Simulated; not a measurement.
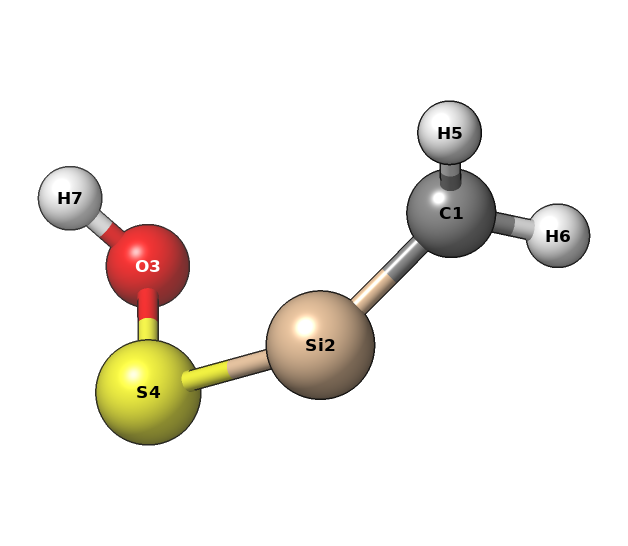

The atoms are numbered. Charge +1, singlet. The computed structure is the end point of a PBE0-D4/def2-TZVP optimisation. No frequency run is at hand to confirm it as a minimum.

Estimate the angles Si2–C1–H5, Si2–C1–H6, H5–C1–H6, C1–Si2–S4, S4–O3–H7, Si2–S4–O3.

```csv
angle,degrees
Si2–C1–H5,119.9
Si2–C1–H6,119.1
H5–C1–H6,115.0
C1–Si2–S4,135.5
S4–O3–H7,110.2
Si2–S4–O3,105.4
```

The PBE0-D4/def2-TZVP run behind this (7 atoms in its input) needed 51 s of wall time on 2 threads of Arm Neoverse V1. The host was shared, and the program was a development build.
